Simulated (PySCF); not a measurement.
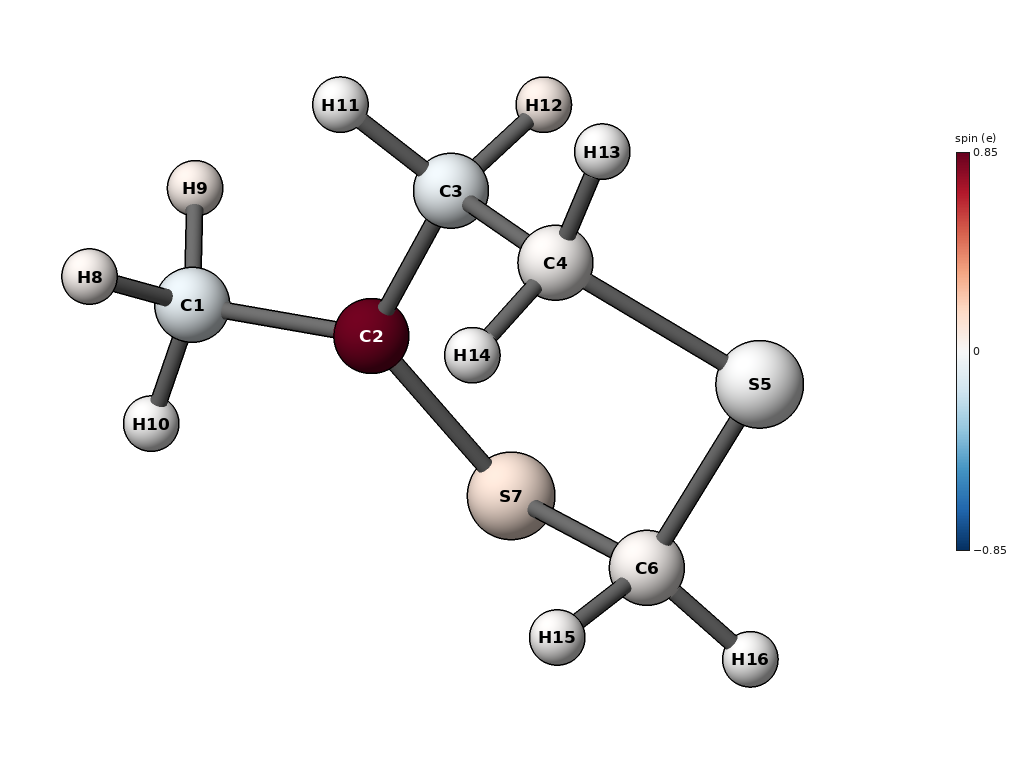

Atoms are coloured by their Mulliken spin populations. The species is neutral and a spin doublet. Computed geometry: GFN2-xTB optimisation. No frequency run is at hand to confirm it as a minimum. Properties computed with UKS B3LYP, pcH-1 on C H S, non-relativistic (PySCF 2.14.0).

Give the Mulliken spin populations atom by atom.

```tsv
atom	value (e)
C1	−0.07
C2	0.83
C3	−0.06
C4	0.02
S5	0.00
C6	0.02
S7	0.11
H8	0.03
H9	0.05
H10	0.00
H11	0.00
H12	0.05
H13	0.00
H14	0.01
H15	0.01
H16	0.00
```

Mulliken values depend strongly on the basis set.

Cost: the PySCF run behind this (16 atoms in its input) took 1.9 min of wall time on one thread of Arm Neoverse V1, with a peak memory of 0.97 GiB. The host was shared, so the time is rough.
